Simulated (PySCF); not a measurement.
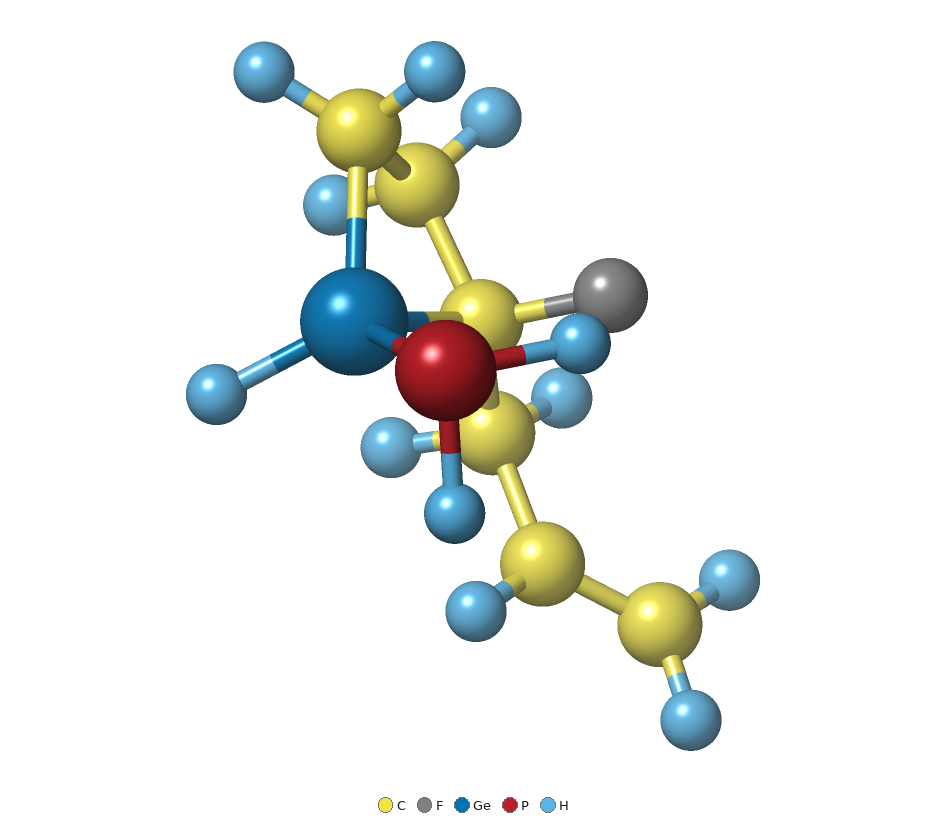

The geometry was computed by an optimisation with PBE0-D3(BJ)/def2-SVP. No frequency run is at hand to confirm it as a minimum.

Draw it as a skeletal formula.

SMILES: C=CC[C@@]1(F)C[CH2][Ge@@H]1[PH2]

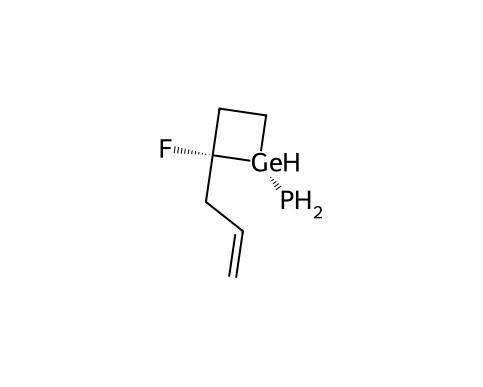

Cost: the PBE0-D3(BJ)/def2-SVP geometry optimisation behind this (21 atoms in its input) took 15 min (wall time) on one thread (processor not recorded).
